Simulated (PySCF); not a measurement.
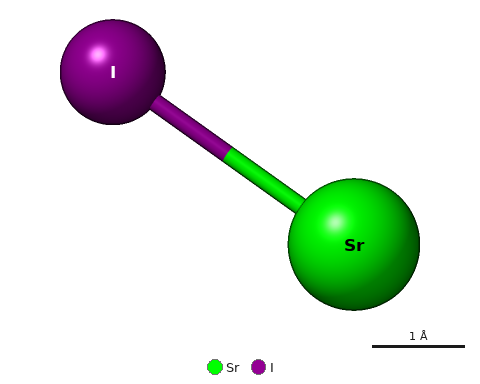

A diatomic species, drawn at its r2SCAN0/3-21G (UKS) bond length. The species is neutral and a spin doublet. Singly occupied orbitals: σ↑. Program: PySCF 2.14.0; non-relativistic.

Give the equilibrium distance, the harmonic wavenumber and the dissociation energy to ground-configuration atoms with BLYP/3-21G (UKS); CCSD(T)/3-21G (UHF); CCSD/3-21G (UHF); HF/3-21G (UHF); PBE/3-21G (UKS); r2SCAN0/3-21G (UKS); r2SCANh/3-21G (UKS).

The species is SrI.

| level | r_e (Å) | ω_e (cm⁻¹) | D_e (eV) |
| --- | --- | --- | --- |
| BLYP/3-21G (UKS) | 3.335 | 134 | 2.19 |
| CCSD(T)/3-21G (UHF) | 3.341 | 141 | 1.97 |
| CCSD/3-21G (UHF) | 3.340 | 141 | 1.96 |
| HF/3-21G (UHF) | 3.321 | 144 | 2.29 |
| PBE/3-21G (UKS) | 3.307 | 138 | 2.42 |
| r2SCAN0/3-21G (UKS) | 3.284 | 145 | 2.66 |
| r2SCANh/3-21G (UKS) | 3.290 | 144 | 2.69 |
